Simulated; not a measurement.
SiNH4F: several calculations on one system

Part 1: Relaxation

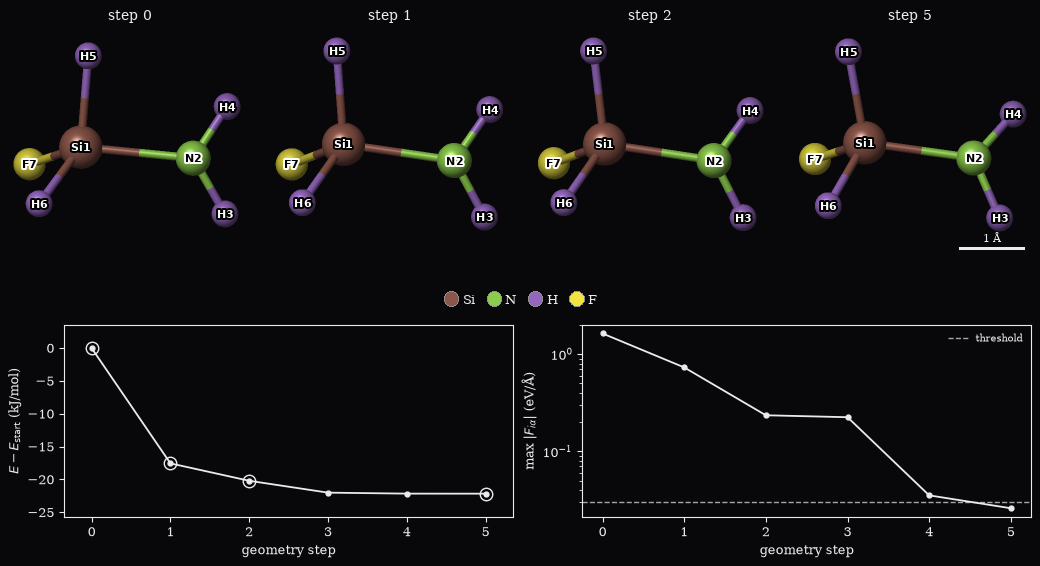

Frames of a relaxation of SiNH₄F, marked on the history of the run. Style: ball-and-stick. Shown at a tilt.

The run was meant to prepare an end point of a later path (reaction) calculation, from a guessed geometry; whether the relaxed structure still is that end point isn't judged here.

These are results of an electronic-structure code, RKS B3LYP-D4/def2-SVP, not measurements.

The input:
```yaml
crystal:
  periodic: [false, false, false]
  atoms:
    - { symbol: Si, position_ang: [0.295621, 0.043072, 0.086992] }
    - { symbol: "N", position_ang: [0.80409, 0.131651, 1.766652] }
    - { symbol: H, position_ang: [0.17813, 0.064054, 2.565017] }
    - { symbol: H, position_ang: [1.713593, -0.265127, 1.983784] }
    - { symbol: H, position_ang: [1.673122, 0.16174, -0.365432] }
    - { symbol: H, position_ang: [-0.666613, 1.107434, -0.276768] }
    - { symbol: F, position_ang: [-0.385543, -1.348823, -0.417546] }
basis:
  gaussian: { orbitals: def2-SVP }
hamiltonian:
  xc: b3lyp
  dispersion: d4
relax:
  f_tol: 0.03
  max_steps: 50
output:
  orbitals: {}
```

Run as
```bash
dft run input.yaml --threads 1 --pin off --max-ram 2048MiB --backend cpu --events-out ev --progress --plain --runs-dir out
```

**What happens along the run?**

Over 5 geometry steps the energy falls by 22.2 kJ/mol. Largest force component: 1.6 eV/Å at the start, 0.026 eV/Å at the end. The atom that moves furthest after the best rigid fit is H5 (0.33 Å). Largest moves by element: H 0.33 Å, F 0.12 Å, Si 0.09 Å, N 0.04 Å. Near-neighbour distances that change, for instance: Si1–N2 1.757 → 1.712 Å, Si1–H5 1.455 → 1.484 Å, Si1–F7 1.630 → 1.635 Å, Si1–H6 1.480 → 1.484 Å. Bond angles that change, for instance: N2–Si1–H5 91.1° → 108.3°, H5–Si1–F7 111.7° → 106.2°, Si1–N2–H4 116.3° → 121.5°. From step 0 to 1: H5 moves most (0.20 Å), energy −17.6 kJ/mol. From step 1 to 2: H5 moves most (0.05 Å), energy −2.65 kJ/mol. From step 2 to 5: H atoms move most (0.14 Å), energy −1.96 kJ/mol.

```json
{"step": "0", "E − E(0), kJ/mol": "0.00", "largest force component, eV/Å": "1.6298"}
{"step": "1", "E − E(0), kJ/mol": "-17.55", "largest force component, eV/Å": "0.7300"}
{"step": "2", "E − E(0), kJ/mol": "-20.20", "largest force component, eV/Å": "0.2353"}
{"step": "3", "E − E(0), kJ/mol": "-22.01", "largest force component, eV/Å": "0.2247"}
{"step": "4", "E − E(0), kJ/mol": "-22.16", "largest force component, eV/Å": "0.0353"}
{"step": "5", "E − E(0), kJ/mol": "-22.16", "largest force component, eV/Å": "0.0261"}
```

Part 2: Relaxation

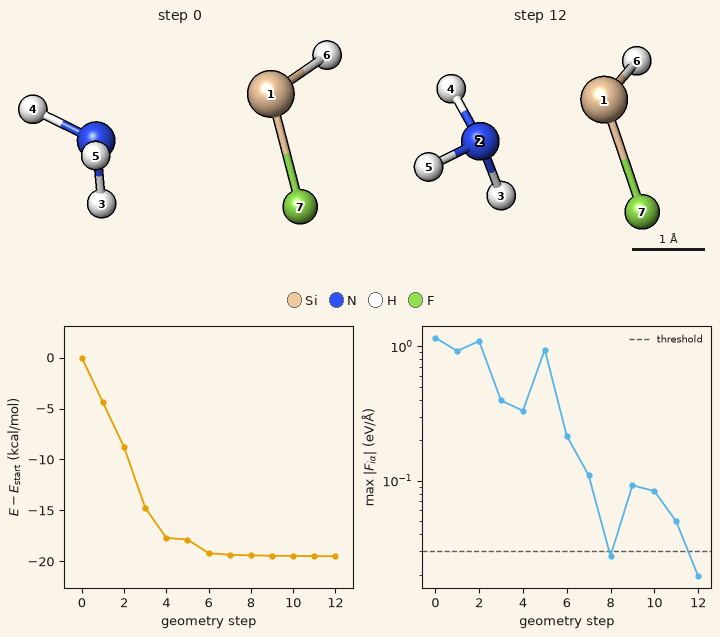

First and last geometry of a relaxation of SiNH4F, with the history of the run. A ball-and-stick model, seen at a tilt.

The run was meant to prepare an end point of a later path (reaction) calculation, from a guessed geometry; whether the relaxed structure still is that end point isn't judged here.

Computed with an electronic-structure code, RKS B3LYP-D4/def2-SVP. Settings: no spin polarisation; force threshold 0.03 eV/Å; at most 50 steps.

### What do the curves and the structures tell?

It converged. The energy falls by 19.5 kcal/mol in 12 geometry steps. The largest force component goes from 1.2 to 0.019 eV/Å. The forces were under the threshold at step 8 (counted from 0), but the run went on from there. The largest move after the best rigid fit is that of H4, 0.87 Å. Largest moves by element: H 0.87 Å, N 0.52 Å, Si 0.42 Å, F 0.33 Å. Some distances before and after: Si1–N2 2.993 → 2.103 Å, Si1–F7 1.649 → 1.678 Å, N2–H5 1.038 → 1.022 Å, N2–H3 1.020 → 1.025 Å. The run took 19 s on 1 thread of Intel(R) Xeon(R) Platinum 8488C (Sapphire Rapids) (shared host), peak memory 0.15 GiB.

```
step  E − E(0), kcal/mol  largest force component, eV/Å
   0                0.00                         1.1593
   1               -4.40                         0.9225
   2               -8.78                         1.0936
   3              -14.72                         0.3956
   4              -17.69                         0.3311
   5              -17.85                         0.9447
   6              -19.18                         0.2157
   7              -19.34                         0.1098
   8              -19.41                         0.0275
   9              -19.44                         0.0922
  10              -19.46                         0.0837
  11              -19.48                         0.0497
  12              -19.48                         0.0195
```

Limits of the set-up: the start holds two separate molecules, 2.7 Å apart at their closest, whose relative position is a soft coordinate.

Part 3: Path

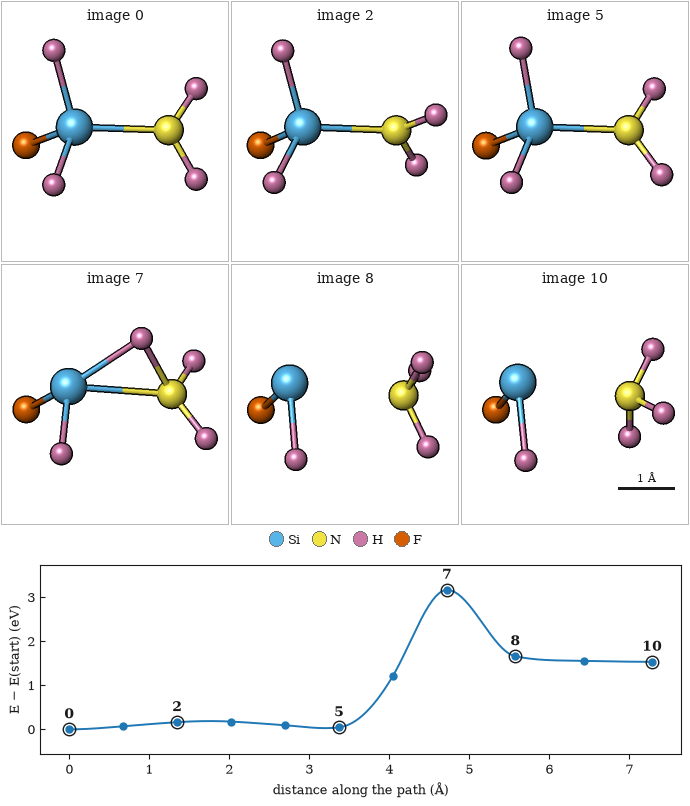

A search for the minimum-energy path of SiNH$_{4}$F by the nudged elastic band. Images are numbered from 0 (start) to 10 (end). Style: ball-and-stick. Shown at a tilt.

All numbers below come from an electronic-structure code, RKS B3LYP-D4/def2-SVP. Run with 9 movable images; climbing image; force threshold 0.05 eV/Å; iteration limit 60; starting path through a guess of the saddle point.

### Describe the mechanism and the energy profile.

The path has more than one stage, and so few images may leave a stage unresolved. Breaking: H–Si (1.48 → 2.68 Å). Forming: H–N (2.59 → 1.02 Å). The highest point, image 7, lies 3.17 eV above the start and 1.64 eV above the end; the end is at +1.53 eV relative to the start. The band converged in 26 iterations. The largest component of the band force went from 7.7 to 0.039 eV/Å. The climbing image converged on the top of the path. Its vibrational analysis gives one imaginary mode (1503i cm⁻¹), as a transition state must have.

The run took 4.7 min on 1 thread of Intel(R) Xeon(R) Platinum 8488C (Sapphire Rapids), on a shared host, peak memory 0.14 GiB.
